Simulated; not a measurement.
## Geometry relaxation of Zr$_{4}$S$_{3}$ (part 1 of 3)

Zr$_{4}$S$_{3}$ (P1, 14 atoms in the cell), computed with DFT PBE, scalar-relativistic, plane waves, PAW, no spin polarisation.

The structure was built on a prototype by a generator; it need not be a known phase. It belongs to a series of runs on one base structure; here: 2 of 8 S atoms taken out at random. Figures and captions count atoms from 1; the log counts them from 0 in places.

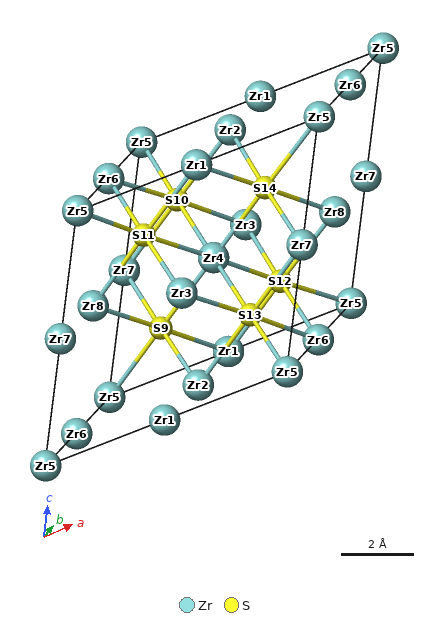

The structure as given in the input (ball-and-stick view of the cell of the calculation, seen slightly off an axis; atoms are numbered from 1 in the order of the input). An atom can appear more than once, as a periodic image.

### Input file
```yaml
crystal:
  lattice:
    - [-5.2285202026, 0.0, 5.2285202026]
    - [-5.2285202026, -5.2285202026, 0.0]
    - [0.0, -5.2285202026, 5.2285202026]
  atoms:
    - { symbol: Zr, position: [0.4962517532, 4.44742e-05, 0.9994309106] }
    - { symbol: Zr, position: [0.5029411792, 0.5021433017, 0.9992624645] }
    - { symbol: Zr, position: [0.5025259515, 0.9992774139, 0.4949284068] }
    - { symbol: Zr, position: [0.5003951645, 0.5002522238, 0.500184744] }
    - { symbol: Zr, position: [0.0047681667, 0.9975892382, 0.0017695464] }
    - { symbol: Zr, position: [0.9994565502, 0.5063732723, 0.9928552509] }
    - { symbol: Zr, position: [8.00667e-05, 0.9952164017, 0.5016742388] }
    - { symbol: Zr, position: [0.003232996, 0.4984761926, 0.4947293678] }
    - { symbol: S, position: [0.2500441264, 0.7460130856, 0.2503605601] }
    - { symbol: S, position: [0.2499674397, 0.7500739187, 0.7520772733] }
    - { symbol: S, position: [0.2443611292, 0.2532775261, 0.7492670169] }
    - { symbol: S, position: [0.7437132979, 0.7496657521, 0.2509114219] }
    - { symbol: S, position: [0.7520589766, 0.2476916346, 0.2511502745] }
    - { symbol: S, position: [0.7467918848, 0.2464595295, 0.7519923289] }
  symmetry: { detect: false }
basis:
  ecutwfc: 420
kpoints:
  mp_grid: { grid: [2, 2, 2], shift: [0.5, 0.5, 0.5] }
hamiltonian:
  xc: pbe
scf:
  occupations: { method: gaussian, width: 0.1 }
  lower_state_search: "off"
output:
  forces: true
  stress: true
  eigenvalues: true
relax:
  adjacent_minimum: "off"
  f_tol: 0.04
  max_steps: 50
  cell: { stress_tol: 0.3 }
```

Run on 4 threads of AMD EPYC (Zen 5), 32 GiB of memory available, shared host.

Launch command:
```bash
dft run input.yaml --threads 4 --pin off --max-ram 9216MiB --backend cpu --events-out ev --progress --plain --runs-dir out
```

### What the program printed
```
Engine: dft, x86_64-unknown-linux-gnu
Pseudopotentials: kind: paw
Pseudopotential: Zr, paw, valence charge 12, recommended cutoff 420 eV (normal), Zr.paw
Pseudopotential: S, paw, valence charge 6, recommended cutoff 420 eV (normal), S.paw
Functional definition: PBE
  parameter kappa = 0.804
  parameter beta = 0.06672455060314922
  exchange = pbe_x(kappa = kappa, mu = beta*pi^2/3)
  correlation = pbe_c(beta = beta)
Crystal: 14 atoms, lattice volume = 285.869 Å³
Basis set: ecut = 420 eV, 5601 PW (Γ), exchange–correlation on 100×100×100 points (8 copies of the dense FFT grid, shifted against one another)
Bands: 80, of which v1, the nominal top of the filled ones, is band 66 counted from 1 (65 counted from 0)
Symmetry: 1 space group operations
k-points: 4 of 8 (time reversal used)
Non-local potential: Zr, projectors of the file, l = 0: 3, l = 1: 2, l = 2: 2, l = 3: 2
Non-local potential: S, projectors of the file, l = 0: 2, l = 1: 2, l = 2: 2
PAW form: soft (Blöchl's): semilocal exchange-correlation on the pseudo side does not see the compensation charge
PAW one-centre angular grid: Zr, 590 points (default); XC on 64 Gauss nodes
PAW one-centre angular grid: S, 110 points (default); XC on 64 Gauss nodes
Initial density: superposition of atomic densities (neutral atoms: chi_scale 0, normalization atom), corrected by the library's trained network
Initial wavefunctions: pseudopotential atomic-orbital guess
Functional: x = pbe(κ = 0.804, μ = 0.2195149727645171), c = pbe(β = 0.06672455060314922)
SCF iter   1: F=—  HF=-38899.317181 eV  |F-HF|=—  |Δ(HF+E_count)|=         —  Δρ=7.01e-3  dr2=2.41e-1  ethr=1.77e-3  ⟨swp⟩=6.5  Hψ=1301  notcnv=0
preconditioner: auto → Resta (q_TF=auto, 2.399 Å⁻¹)  ε∞=7.7  [insulator: Δε(μ)=0.210 eV  Ē_g=6.991 eV  σ=0.100 eV  W_gap=0.66  n_scr=58 (ndim 8)  ℏωp=18.1 eV  f_vac=0.000  D(μ)=9.41/eV (n_scr^D=64)  ε∞_Penn≈7.7]
SCF iter   2: F=—  HF=-38899.267885 eV  |F-HF|=—  |Δ(HF+E_count)|=   4.93e-2  Δρ=4.00e-3  dr2=8.17e-2  ethr=1.83e-4  ⟨swp⟩=2.0  Hψ=372  notcnv=0
SCF iter   3: F=—  HF=-38899.245528 eV  |F-HF|=—  |Δ(HF+E_count)|=   2.24e-2  Δρ=7.54e-4  dr2=3.72e-3  ethr=6.19e-5  ⟨swp⟩=2.0  Hψ=329  notcnv=0
SCF iter   4: F=—  HF=-38899.244458 eV  |F-HF|=—  |Δ(HF+E_count)|=   1.07e-3  Δρ=2.26e-4  dr2=1.54e-4  ethr=2.82e-6  ⟨swp⟩=2.0  Hψ=329  notcnv=0
SCF iter   5: F=—  HF=-38899.244464 eV  |F-HF|=—  |Δ(HF+E_count)|=   5.94e-6  Δρ=4.34e-5  dr2=7.93e-6  ethr=1.17e-7  ⟨swp⟩=2.0  Hψ=371  notcnv=0
SCF iter   6: F=—  HF=-38899.244415 eV  |F-HF|=—  |Δ(HF+E_count)|=   4.84e-5  Δρ=1.12e-5  dr2=4.00e-7  ethr=6.01e-9  ⟨swp⟩=2.0  Hψ=582  notcnv=0  defer=1
SCF iter   7: F=-38899.244416 eV  HF=-38899.244416 eV  |F-HF|=4.86e-9  |Δ(HF+E_count)|=   9.30e-8  Δρ=2.66e-6  dr2=2.42e-8  ethr=7.58e-11  ⟨swp⟩=13.2  Hψ=1371  notcnv=0
SCF 1 converged in 7 iterations: F = -38899.244416 eV  dr2 = 2.42e-8
  greatest PAW one-centre occupation: 0.996 electrons in one spin orbital (limit 2), on the Zr atom at site 5 (counted from 0), in its partial waves of l = 0
relax step   1: F+E_penalty+E_count = -38899.24441556 eV  Δ(F+E_penalty+E_count) = +0.000e0 eV  max|allowed force component| = 3.294e-1 eV/Å  Δτ_max = 0.0000 Å  P = -5.825 GPa  Ω = 285.869 Å³  (7 SCF iters, dr2 threshold 1.00e-7 eV, accepted)
Crystal: 14 atoms, lattice volume = 258.670 Å³
Basis set: ecut = 420 eV, 5023 PW (Γ), exchange–correlation on 100×100×100 points (8 copies of the dense FFT grid, shifted against one another)
Initial density: handed on by an earlier stage of this run
Initial wavefunctions: those handed on with the density
iter 1 solved again at ethr=6.20e-5 eV; its pass at ethr=3.10e-3 eV (dr2=8.18e-2 eV) is discarded
SCF iter   1: F=—  HF=-38899.316160 eV  |F-HF|=—  |Δ(HF+E_count)|=         —  Δρ=3.92e-3  dr2=8.28e-2  ethr=6.20e-5  ⟨swp⟩=2.0  Hψ=1561  notcnv=0
preconditioner: auto → Resta (q_TF=auto, 2.439 Å⁻¹)  ε∞=7.8  [insulator: Δε(μ)=0.122 eV  Ē_g=7.316 eV  σ=0.100 eV  W_gap=0.53  n_scr=58 (ndim 8)  ℏωp=19.0 eV  f_vac=0.000  D(μ)=11.11/eV (n_scr^D=112)  ε∞_Penn≈7.8]
SCF iter   2: F=—  HF=-38899.299577 eV  |F-HF|=—  |Δ(HF+E_count)|=   1.66e-2  Δρ=2.02e-3  dr2=1.95e-2  ethr=6.20e-5  ⟨swp⟩=1.5  Hψ=377  notcnv=0
SCF iter   3: F=—  HF=-38899.294556 eV  |F-HF|=—  |Δ(HF+E_count)|=   5.02e-3  Δρ=3.25e-4  dr2=2.87e-4  ethr=1.48e-5  ⟨swp⟩=2.0  Hψ=433  notcnv=0
SCF iter   4: F=—  HF=-38899.294422 eV  |F-HF|=—  |Δ(HF+E_count)|=   1.34e-4  Δρ=5.95e-5  dr2=7.56e-6  ethr=2.17e-7  ⟨swp⟩=2.0  Hψ=450  notcnv=0
iter 5 did not close the SCF: its close was put off for the readings that it lacked (scf_convergence_deferred on its scf_iter line)
SCF iter   5: F=-38899.294423 eV  HF=-38899.294423 eV  |F-HF|=2.92e-8  |Δ(HF+E_count)|=   1.15e-6  Δρ=1.21e-5  dr2=3.68e-7  ethr=5.72e-9  ⟨swp⟩=2.0  Hψ=554  notcnv=0
SCF iter   6: F=-38899.294423 eV  HF=-38899.294423 eV  |F-HF|=5.77e-9  |Δ(HF+E_count)|=   6.43e-8  Δρ=2.45e-6  dr2=2.01e-8  ethr=2.79e-10  ⟨swp⟩=7.2  Hψ=1240  notcnv=0
SCF 2 converged in 6 iterations: F = -38899.294423 eV  dr2 = 2.01e-8
  greatest PAW one-centre occupation: 0.996 electrons in one spin orbital (limit 2), on the Zr atom at site 4 (counted from 0), in its partial waves of l = 0
relax step   2: F+E_penalty+E_count = -38899.29442275 eV  Δ(F+E_penalty+E_count) = -5.001e-2 eV  max|allowed force component| = 1.875e-1 eV/Å  Δτ_max = 0.0426 Å  P = +6.807 GPa  Ω = 258.670 Å³  energy of the carried Pulay correction = +3.839e-3 eV  (6 SCF iters, dr2 threshold 1.40e-6 eV, accepted)
Crystal: 14 atoms, lattice volume = 273.469 Å³
Basis set: ecut = 420 eV, 5321 PW (Γ), exchange–correlation on 100×100×100 points (8 copies of the dense FFT grid, shifted against one another)
iter 1 solved again at ethr=1.85e-3 eV; its pass at ethr=3.10e-3 eV (dr2=2.45e0 eV) is discarded
SCF iter   1: F=—  HF=-38900.415776 eV  |F-HF|=—  |Δ(HF+E_count)|=         —  Δρ=1.50e-2  dr2=2.45e0  ethr=1.85e-3  ⟨swp⟩=1.0  Hψ=1845  notcnv=0
preconditioner: auto → Kerker (q_TF=auto, 2.416 Å⁻¹)  [metal: Δε(μ)=0.025 eV  Ē_g=7.056 eV  σ=0.100 eV  W_gap=0.14  n_scr=58 (ndim 8)  ℏωp=18.5 eV  f_vac=0.000  D(μ)=8.87/eV (n_scr^D=58)]
SCF iter   2: F=—  HF=-38900.066907 eV  |F-HF|=—  |Δ(HF+E_count)|=   3.49e-1  Δρ=9.03e-3  dr2=1.00e0  ethr=1.85e-3  ⟨swp⟩=1.0  Hψ=320  notcnv=0
SCF iter   3: F=—  HF=-38899.814851 eV  |F-HF|=—  |Δ(HF+E_count)|=   2.52e-1  Δρ=1.75e-3  dr2=1.80e-2  ethr=7.60e-4  ⟨swp⟩=2.0  Hψ=488  notcnv=0
SCF iter   4: F=—  HF=-38899.809953 eV  |F-HF|=—  |Δ(HF+E_count)|=   4.90e-3  Δρ=3.59e-4  dr2=3.77e-4  ethr=1.36e-5  ⟨swp⟩=2.0  Hψ=433  notcnv=0
SCF iter   5: F=—  HF=-38899.809766 eV  |F-HF|=—  |Δ(HF+E_count)|=   1.87e-4  Δρ=9.77e-5  dr2=3.33e-5  ethr=2.85e-7  ⟨swp⟩=2.0  Hψ=445  notcnv=0
SCF iter   6: F=—  HF=-38899.809769 eV  |F-HF|=—  |Δ(HF+E_count)|=   3.35e-6  Δρ=2.06e-5  dr2=1.79e-6  ethr=2.52e-8  ⟨swp⟩=2.8  Hψ=491  notcnv=0
SCF iter   7: F=-38899.809769 eV  HF=-38899.809769 eV  |F-HF|=1.88e-9  |Δ(HF+E_count)|=   5.70e-9  Δρ=4.24e-6  dr2=4.65e-8  ethr=1.06e-9  ⟨swp⟩=9.2  Hψ=1305  notcnv=0
SCF 3 converged in 7 iterations: F = -38899.809769 eV  dr2 = 4.65e-8
relax step   3: F+E_penalty+E_count = -38899.80976930 eV  Δ(F+E_penalty+E_count) = -5.153e-1 eV  max|allowed force component| = 5.317e-1 eV/Å  Δτ_max = 0.1526 Å  P = -0.780 GPa  Ω = 273.469 Å³  energy of the carried Pulay correction = +1.704e-3 eV  (7 SCF iters, dr2 threshold 1.40e-6 eV, accepted)
Crystal: 14 atoms, lattice volume = 277.834 Å³
Basis set: ecut = 420 eV, 5431 PW (Γ), exchange–correlation on 100×100×100 points (8 copies of the dense FFT grid, shifted against one another)
iter 1 solved again at ethr=2.28e-3 eV; its pass at ethr=3.10e-3 eV (dr2=3.01e0 eV) is discarded
SCF iter   1: F=—  HF=-38900.799261 eV  |F-HF|=—  |Δ(HF+E_count)|=         —  Δρ=1.73e-2  dr2=3.04e0  ethr=2.28e-3  ⟨swp⟩=1.0  Hψ=1687  notcnv=0
preconditioner: auto → Resta (q_TF=auto, 2.410 Å⁻¹)  ε∞=8.1  [insulator: Δε(μ)=0.121 eV  Ē_g=6.881 eV  σ=0.100 eV  W_gap=0.61  n_scr=58 (ndim 8)  ℏωp=18.4 eV  f_vac=0.000  D(μ)=8.42/eV (n_scr^D=58)  ε∞_Penn≈8.1]
SCF iter   2: F=—  HF=-38900.238435 eV  |F-HF|=—  |Δ(HF+E_count)|=   5.61e-1  Δρ=8.34e-3  dr2=6.89e-1  ethr=2.28e-3  ⟨swp⟩=2.5  Hψ=465  notcnv=0
preconditioner: auto → Kerker (q_TF=auto, 2.410 Å⁻¹)  [metal: Δε(μ)=0.089 eV  Ē_g=6.929 eV  σ=0.100 eV  W_gap=0.47  n_scr=58 (ndim 8)  ℏωp=18.4 eV  f_vac=0.000  D(μ)=9.73/eV (n_scr^D=64)]
SCF iter   3: F=—  HF=-38900.074928 eV  |F-HF|=—  |Δ(HF+E_count)|=   1.64e-1  Δρ=1.54e-3  dr2=1.10e-2  ethr=5.22e-4  ⟨swp⟩=2.0  Hψ=488  notcnv=0
SCF iter   4: F=—  HF=-38900.072313 eV  |F-HF|=—  |Δ(HF+E_count)|=   2.61e-3  Δρ=3.10e-4  dr2=4.16e-4  ethr=8.32e-6  ⟨swp⟩=2.5  Hψ=478  notcnv=0
SCF iter   5: F=—  HF=-38900.072219 eV  |F-HF|=—  |Δ(HF+E_count)|=   9.42e-5  Δρ=8.44e-5  dr2=2.62e-5  ethr=3.15e-7  ⟨swp⟩=2.2  Hψ=430  notcnv=0
SCF iter   6: F=—  HF=-38900.072224 eV  |F-HF|=—  |Δ(HF+E_count)|=   4.95e-6  Δρ=1.97e-5  dr2=1.70e-6  ethr=1.99e-8  ⟨swp⟩=2.5  Hψ=463  notcnv=0
SCF iter   7: F=-38900.072224 eV  HF=-38900.072224 eV  |F-HF|=1.69e-8  |Δ(HF+E_count)|=   2.97e-7  Δρ=4.91e-6  dr2=9.75e-8  ethr=1.06e-9  ⟨swp⟩=9.5  Hψ=1262  notcnv=0
SCF 4 converged in 7 iterations: F = -38900.072224 eV  dr2 = 9.75e-8
  greatest PAW one-centre occupation: 0.996 electrons in one spin orbital (limit 2), on the Zr atom at site 1 (counted from 0), in its partial waves of l = 0
relax step   4: F+E_penalty+E_count = -38900.07222387 eV  Δ(F+E_penalty+E_count) = -2.625e-1 eV  max|allowed force component| = 3.716e-1 eV/Å  Δτ_max = 0.1951 Å  P = -2.348 GPa  Ω = 277.834 Å³  energy of the carried Pulay correction = +1.095e-3 eV  (7 SCF iters, dr2 threshold 1.40e-6 eV, accepted)
Crystal: 14 atoms, lattice volume = 268.283 Å³
Basis set: ecut = 420 eV, 5169 PW (Γ), exchange–correlation on 100×100×100 points (8 copies of the dense FFT grid, shifted against one another)
iter 1 solved again at ethr=5.53e-4 eV; its pass at ethr=3.10e-3 eV (dr2=7.30e-1 eV) is discarded
SCF iter   1: F=—  HF=-38900.407661 eV  |F-HF|=—  |Δ(HF+E_count)|=         —  Δρ=9.69e-3  dr2=7.31e-1  ethr=5.53e-4  ⟨swp⟩=1.0  Hψ=1697  notcnv=0
preconditioner: auto → Kerker (q_TF=auto, 2.424 Å⁻¹)  [metal: Δε(μ)=0.063 eV  Ē_g=7.091 eV  σ=0.100 eV  W_gap=0.34  n_scr=58 (ndim 8)  ℏωp=18.7 eV  f_vac=0.000  D(μ)=7.91/eV (n_scr^D=58)]
SCF iter   2: F=—  HF=-38900.298163 eV  |F-HF|=—  |Δ(HF+E_count)|=   1.09e-1  Δρ=5.75e-3  dr2=2.93e-1  ethr=5.53e-4  ⟨swp⟩=1.0  Hψ=320  notcnv=0
SCF iter   3: F=—  HF=-38900.223259 eV  |F-HF|=—  |Δ(HF+E_count)|=   7.49e-2  Δρ=1.10e-3  dr2=7.68e-3  ethr=2.22e-4  ⟨swp⟩=2.0  Hψ=460  notcnv=0
SCF iter   4: F=—  HF=-38900.221851 eV  |F-HF|=—  |Δ(HF+E_count)|=   1.41e-3  Δρ=4.58e-4  dr2=8.74e-4  ethr=5.82e-6  ⟨swp⟩=2.0  Hψ=374  notcnv=0
SCF iter   5: F=—  HF=-38900.221605 eV  |F-HF|=—  |Δ(HF+E_count)|=   2.46e-4  Δρ=9.79e-5  dr2=4.04e-5  ethr=6.62e-7  ⟨swp⟩=2.0  Hψ=418  notcnv=0
SCF iter   6: F=—  HF=-38900.221606 eV  |F-HF|=—  |Δ(HF+E_count)|=   1.52e-6  Δρ=3.77e-5  dr2=9.18e-6  ethr=3.06e-8  ⟨swp⟩=2.0  Hψ=433  notcnv=0
SCF iter   7: F=-38900.221605 eV  HF=-38900.221606 eV  |F-HF|=4.89e-7  |Δ(HF+E_count)|=   8.30e-7  Δρ=1.17e-5  dr2=8.48e-7  ethr=1.06e-9  ⟨swp⟩=6.8  Hψ=1408  notcnv=0
SCF 5 converged in 7 iterations: F = -38900.221605 eV  dr2 = 8.48e-7
  greatest PAW one-centre occupation: 0.996 electrons in one spin orbital (limit 2), on the Zr atom at site 7 (counted from 0), in its partial waves of l = 0
relax step   5: F+E_penalty+E_count = -38900.22160512 eV  Δ(F+E_penalty+E_count) = -1.494e-1 eV  max|allowed force component| = 2.855e-1 eV/Å  Δτ_max = 0.1451 Å  P = +1.848 GPa  Ω = 268.283 Å³  energy of the carried Pulay correction = +2.439e-3 eV  (7 SCF iters, dr2 threshold 1.40e-6 eV, accepted)
Crystal: 14 atoms, lattice volume = 270.967 Å³
Basis set: ecut = 420 eV, 5279 PW (Γ), exchange–correlation on 100×100×100 points (8 copies of the dense FFT grid, shifted against one another)
iter 1 solved again at ethr=1.06e-3 eV; its pass at ethr=3.10e-3 eV (dr2=1.40e0 eV) is discarded
SCF iter   1: F=—  HF=-38900.705154 eV  |F-HF|=—  |Δ(HF+E_count)|=         —  Δρ=1.27e-2  dr2=1.40e0  ethr=1.06e-3  ⟨swp⟩=1.0  Hψ=1795  notcnv=0
preconditioner: auto → Resta (q_TF=auto, 2.420 Å⁻¹)  ε∞=8.0  [insulator: Δε(μ)=0.127 eV  Ē_g=7.039 eV  σ=0.100 eV  W_gap=0.50  n_scr=60 (ndim 8)  ℏωp=18.6 eV  f_vac=0.000  D(μ)=9.65/eV (n_scr^D=64)  ε∞_Penn≈8.0]
SCF iter   2: F=—  HF=-38900.433491 eV  |F-HF|=—  |Δ(HF+E_count)|=   2.72e-1  Δρ=6.29e-3  dr2=3.20e-1  ethr=1.06e-3  ⟨swp⟩=2.2  Hψ=431  notcnv=0
SCF iter   3: F=—  HF=-38900.347066 eV  |F-HF|=—  |Δ(HF+E_count)|=   8.64e-2  Δρ=9.81e-4  dr2=4.85e-3  ethr=2.43e-4  ⟨swp⟩=2.0  Hψ=438  notcnv=0
SCF iter   4: F=—  HF=-38900.345891 eV  |F-HF|=—  |Δ(HF+E_count)|=   1.18e-3  Δρ=2.08e-4  dr2=1.30e-4  ethr=3.67e-6  ⟨swp⟩=2.0  Hψ=435  notcnv=0
SCF iter   5: F=—  HF=-38900.345766 eV  |F-HF|=—  |Δ(HF+E_count)|=   1.25e-4  Δρ=4.26e-5  dr2=6.51e-6  ethr=9.84e-8  ⟨swp⟩=2.0  Hψ=439  notcnv=0
SCF iter   6: F=-38900.345767 eV  HF=-38900.345767 eV  |F-HF|=6.13e-8  |Δ(HF+E_count)|=   8.68e-7  Δρ=1.00e-5  dr2=4.01e-7  ethr=1.06e-9  ⟨swp⟩=9.5  Hψ=1363  notcnv=0
SCF 6 converged in 6 iterations: F = -38900.345767 eV  dr2 = 4.01e-7
relax step   6: F+E_penalty+E_count = -38900.34576658 eV  Δ(F+E_penalty+E_count) = -1.242e-1 eV  max|allowed force component| = 2.270e-1 eV/Å  Δτ_max = 0.1139 Å  P = +0.731 GPa  Ω = 270.967 Å³  energy of the carried Pulay correction = +2.057e-3 eV  (6 SCF iters, dr2 threshold 1.40e-6 eV, accepted)
Crystal: 14 atoms, lattice volume = 272.487 Å³
Basis set: ecut = 420 eV, 5319 PW (Γ), exchange–correlation on 100×100×100 points (8 copies of the dense FFT grid, shifted against one another)
iter 1 solved again at ethr=2.21e-4 eV; its pass at ethr=3.10e-3 eV (dr2=2.92e-1 eV) is discarded
```

Cost: the PBE cell relaxation behind this (14 atoms in its input) took 11 s of wall time on 4 threads of AMD EPYC 9R45 (Zen 5). The machine was shared, and the program was a development build.
